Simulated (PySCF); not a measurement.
# UM06-2X/cc-pVTZ run of BN (boron nitride)

What is the energy change on altering one bond length of BN (boron nitride) at UM06-2X/cc-pVTZ? Input form: a Python script.

Program for the calculation: PySCF 2.14.0.

3 further runs of the same task are left out: 3 set aside as unsound or not needed. Runs told in other sessions of the task aren't counted.

### 1 The molecule

BN has 2 atoms, charge 0, and is taken as a triplet. As SMILES, `B#N`. The coordinates come from a GFN2-xTB relaxation.

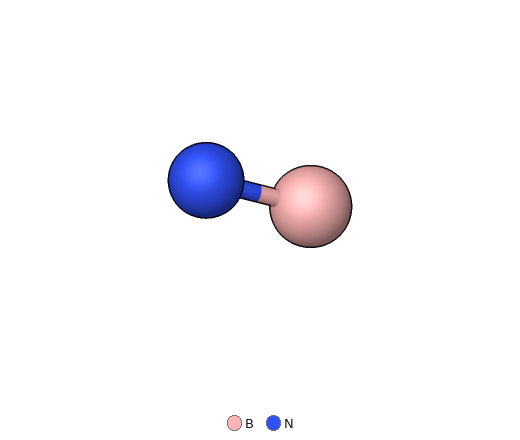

Viewed from a chosen angle; boron pink, nitrogen blue.

### 2 The energy at UM06-2X/cc-pVTZ

Input file start.xyz:

```xyz
2
BN
B      0.000000     0.000000     0.000000
N      0.000000     0.000000     1.268430
```

Input file run.py:

```python
# boron nitride
from pyscf import gto, dft

mol = gto.M(
    atom='start.xyz',
    basis='cc-pvtz',
    spin=2,
    verbose=3,
    max_memory=1860,
)

mf = dft.UKS(mol, xc='m06-2x')
mf.grids.level = 5
mf.conv_tol = 1e-10
mf.kernel()
if not mf.converged:
    mf = mf.newton().run(mf.mo_coeff, mf.mo_occ)

e_final = mf.e_tot
print('E = %.10f Eh' % e_final)
```

Started as:

```console
OMP_NUM_THREADS=1 python run.py
```

The program printed:

```text
WARN: HOMO -0.230267543314266 >= LUMO -0.332878968187435

converged SCF energy = -79.4099677820817  <S^2> = 2.0045577  2S+1 = 3.0030369
E = -79.4099677821 Eh
```

Run time: 15 s. Hardware: 1 thread of Arm Neoverse V1, shared host; peak memory 0.33 GiB.

### 3 The distorted shape at the same level

Input file calc.py:

```python
from pyscf import gto, dft

mol = gto.M(
    atom=[
    ('B', (0.000000, 0.000000, -1.522070)),
    ('N', (0.000000, 0.000000, 1.268430)),
],
    verbose=4,
    basis='cc-pvtz',
    spin=2,
    charge=0,
    max_memory=1860,
)

ks = dft.UKS(mol)
ks.xc = 'm06-2x'
ks.grids.level = 5
ks.conv_tol = 1e-10
ks.kernel()
if not ks.converged:
    ks = ks.newton().run(ks.mo_coeff, ks.mo_occ)

e_final = ks.e_tot
print(f'total energy: {e_final:.8f} hartree')
```

Started as:

```console
OMP_NUM_THREADS=1 python calc.py
```

The program printed:

```text
PySCF version 2.14.0

[INPUT] num. atoms = 2
[INPUT] num. electrons = 12
[INPUT] charge = 0
[INPUT] spin (= nelec alpha-beta = 2S) = 2
[INPUT] symmetry False subgroup None
[INPUT] Mole.unit = angstrom
[INPUT] Symbol           X                Y                Z      unit          X                Y                Z       unit  Magmom
[INPUT]  1 B      0.000000000000   0.000000000000  -1.522070000000 AA    0.000000000000   0.000000000000  -2.876295442417 Bohr   0.0
[INPUT]  2 N      0.000000000000   0.000000000000   1.268430000000 AA    0.000000000000   0.000000000000   2.396985308182 Bohr   0.0

nuclear repulsion = 6.63723432438631
number of shells = 18
number of NR pGTOs = 84
number of NR cGTOs = 60
basis = cc-pvtz
ecp = {}

[... 35 lines left out ...]
WARN: HOMO -0.197200789250214 >= LUMO -0.197200789250215
[... 62 lines left out ...]
converged SCF energy = -79.2514212167354  <S^2> = 2.7487709  2S+1 = 3.4633919
total energy: -79.25142122 hartree
```

It took 16 s on 1 thread of Arm Neoverse V1, shared host; peak memory 0.33 GiB.

### 4 Outcome

Level: UM06-2X/cc-pVTZ.

| quantity | value |
| --- | --- |
| first shape: total energy | -79.40997 Eh |
| first shape: dipole moment | 2.14 D |
| first shape: HOMO energy (highest over α and β) | -10.11 eV |
| first shape: LUMO energy (lowest over α and β) | -4.65 eV |
| first shape: ⟨S²⟩ | 2.005 |
| distorted shape: total energy | -79.25142 Eh |
| distorted shape: dipole moment | 1.22 D |
| distorted shape: HOMO energy (highest over α and β) | -6.54 eV |
| distorted shape: LUMO energy (lowest over α and β) | -1.90 eV |
| distorted shape: ⟨S²⟩ | 2.749 |
| energy change with the B1–N2 bond stretched from 1.268 to 2.790 Å | 4.314 eV |

What this shows: With the B1–N2 bond stretched from 1.268 to 2.790 Å the energy rises by 4.31 eV (416 kJ/mol). The first shape isn't relaxed at this level, so the change isn't measured from a minimum. ⟨S²⟩ (distorted shape) is 2.75 where a pure triplet has 2.00: the reference is spin-contaminated.
